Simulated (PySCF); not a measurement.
**Run report: C$_{4}$H$_{5}$N$_{3}$S, NMR shielding calculation**

C$_{4}$H$_{5}$N$_{3}$S, computed with GIAO PBE0/pcSseg-1 NMR shielding, non-relativistic, gas phase (PySCF 2.14.0).

The geometry comes from this level: GFN2-xTB, MD frame at 425 fs, 300 K. It belongs to a series of runs on one base structure; here: MD frame at 425 fs, 300 K. Figures and captions count atoms from 1; the log counts them from 0 in places.

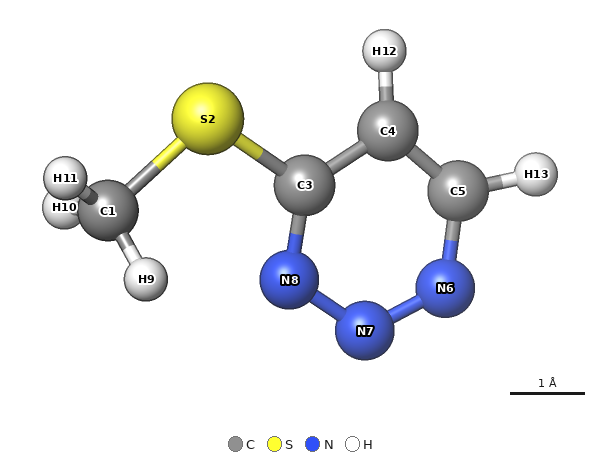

Figure 1. The structure (ball-and-stick view, seen at a tilt; atoms are numbered from 1 in the order of the input). Bond lengths as drawn: C–C 1.35 to 1.40 Å, C–H 1.08 to 1.11 Å, C–N 1.32 to 1.33 Å, C–S 1.78 to 1.85 Å and N–N 1.26 to 1.30 Å.

## Input file
```
{"job": {"kind": "nmr", "xc": "PBE0", "basis": "pcSseg-1", "pop": false}, "charge": 0, "multiplicity": 1}
C     -3.172600    -0.382100     0.655600
S     -2.012500     0.384600    -0.564000
C     -0.390000    -0.091500    -0.015900
C      0.678300     0.308600    -0.822400
C      1.853300    -0.035800    -0.245300
N      1.906400    -0.642800     0.933500
N      0.884200    -1.044000     1.552700
N     -0.307700    -0.843000     1.063800
H     -2.678000    -0.273000     1.631500
H     -3.372000    -1.394200     0.252600
H     -4.063400     0.226500     0.550100
H      0.484800     0.677800    -1.815000
H      2.851000     0.312500    -0.503300
```

The first line tells a small driver script what to run in PySCF; the rest is the geometry in Å.

Run as:
```bash
OMP_NUM_THREADS=1 python <driver script> task.json out
```

## Output
```
coarse grid: 12256 points
cycle   1  E = -717.1459121494  dE =  1.524e+00  |g| = 3.959e-01  |ddm| = 3.696e+00
cycle   2  E = -717.1406776537  dE =  5.234e-03  |g| = 4.230e-01  |ddm| = 7.339e-01
cycle   3  E = -717.1755100302  dE = -3.483e-02  |g| = 1.250e-01  |ddm| = 4.216e-01
cycle   4  E = -717.1787251777  dE = -3.215e-03  |g| = 4.325e-02  |ddm| = 1.343e-01
cycle   5  E = -717.1791440758  dE = -4.189e-04  |g| = 1.233e-02  |ddm| = 4.846e-02
cycle   6  E = -717.1791733306  dE = -2.925e-05  |g| = 4.247e-03  |ddm| = 1.225e-02
cycle   7  E = -717.1791772287  dE = -3.898e-06  |g| = 8.183e-04  |ddm| = 4.151e-03
final grid: 116416 points
cycle   8  E = -717.2248155918  dE = -2.274e-05  |g| = 7.599e-03  |ddm| = 3.355e-02
cycle   9  E = -717.2248056797  dE =  9.912e-06  |g| = 9.748e-03  |ddm| = 1.769e-02
cycle  10  E = -717.2248299770  dE = -2.430e-05  |g| = 9.335e-04  |ddm| = 1.086e-02
cycle  11  E = -717.2248301736  dE = -1.967e-07  |g| = 4.144e-04  |ddm| = 1.336e-03
cycle  12  E = -717.2248302132  dE = -3.953e-08  |g| = 9.202e-05  |ddm| = 4.136e-04
cycle  13  E = -717.2248302147  dE = -1.488e-09  |g| = 4.512e-05  |ddm| = 1.092e-04
cycle  14  E = -717.2248302151  dE = -4.190e-10  |g| = 1.305e-05  |ddm| = 4.431e-05
```

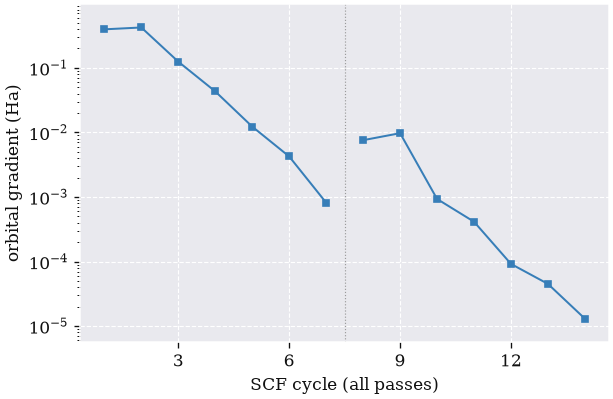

Figure 2. Convergence of the self-consistent field: orbital gradient against the SCF cycle. The dotted line marks the change from a coarse to the final integration grid. The first 7 cycles use a coarse grid, the final grid takes over at cycle 8, and the field converges after 14 cycles in all.

```
converged SCF energy = -717.2248302151

GIAO shielding tensors (ppm)
atom      isotropic    diamagn.    paramagn.     s11        s22        s33       span
  0 C      165.689     251.809     -86.119    154.757    162.416    179.895     25.138
  1 S      428.483    1057.983    -629.500    267.679    332.044    685.725    418.046
  2 C        9.783     257.854    -248.071    -83.140    -24.320    136.810    219.950
  3 C       70.384     256.380    -185.996    -41.780     74.965    177.968    219.748
  4 C       44.342     248.643    -204.301    -67.843     47.346    153.522    221.365
  5 N     -148.747     324.807    -473.554   -482.165   -218.002    253.926    736.091
  6 N     -257.372     312.098    -569.470   -735.737   -238.687    202.308    938.044
  7 N     -134.497     327.056    -461.553   -396.912   -244.724    238.146    635.058
  8 H       27.126      29.543      -2.418     21.855     25.721     33.801     11.946
  9 H       27.968      28.545      -0.577     21.938     26.159     35.808     13.870
 10 H       29.466      28.365       1.101     24.313     27.345     36.740     12.426
 11 H       24.407      31.561      -7.154     20.793     22.399     30.029      9.236
 12 H       22.930      28.378      -5.448     18.937     21.562     28.291      9.355
```

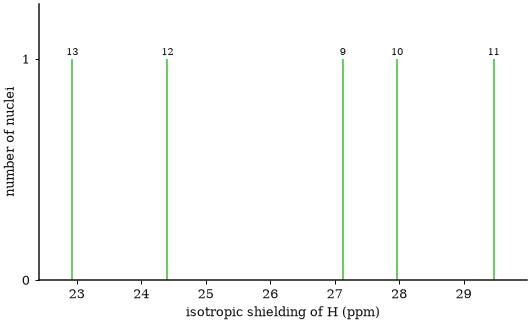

Figure 3. Isotropic shieldings of the hydrogen nuclei in this fixed geometry, labelled by atom number; shielding grows to the right, so chemical shift grows to the left. The least shielded is H13 (22.9 ppm), the most shielded H11 (29.5 ppm).

## Results in brief

| quantity | value |
| --- | --- |
| outcome | converged |
| total energy | −717.224830 hartree |
| HOMO | −7.13 eV |
| LUMO | −1.98 eV |
| dipole moment | 3.66 D |
| isotropic shielding, C | 9.8 to 165.7 ppm |
| isotropic shielding, S | 428.5 ppm |
| isotropic shielding, N | −257.4 to −134.5 ppm |
| isotropic shielding, H | 22.9 to 29.5 ppm |
| hardware | 1 CPU thread, shared host |
| wall time | 48 s |
| peak memory | 0.86 GiB |

Hardware used: one thread of Intel Xeon at 2.5 GHz. The machine was shared with other jobs.
